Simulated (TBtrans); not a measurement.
# Conductance against thickness: layers of Rh in Ta(100), on the host's sites

Runs of layers of Rh in Ta(100), on the host's sites, by PBE in SIESTA and TBtrans, DZP basis; each point is a run of its own. The atoms stand where they were built, without relaxation. Spin–orbit coupling is left out. Both spins are treated alike.

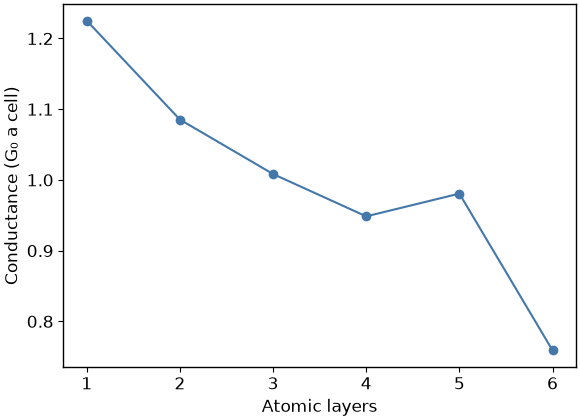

With one layer the conductance is 1.23 G₀ a cell, with six it is 0.759. In the plane the film is squeezed or stretched to the host's lattice.

| Atomic layers | Conductance (G₀ a cell) |
| --- | --- |
| 1 | 1.23 |
| 2 | 1.09 |
| 3 | 1.01 |
| 4 | 0.949 |
| 5 | 0.981 |
| 6 | 0.759 |

Values given without a source come from calculations.

Measured cost of this study's runs, whether or not they are used above (TBtrans, transmission, PBE, k-mesh 8×8×2, basis DZP, transverse mesh 16×16), all on 4 MPI ranks of Arm Neoverse V1, shared host:

| formula | atoms | wall time |
| --- | --- | --- |
| Ta13Rh | 14 | 87 s |
| Ta6Rh | 14 | 88 s |
| Ta13Rh3 | 16 | 90 s |
| Ta3Rh | 16 | 90 s |
| Ta13Rh5 | 18 | 94 s |
| Ta2Rh | 18 | 93 s |

Each time is that of one step. Some steps read the files of earlier runs, which need not all be listed here.
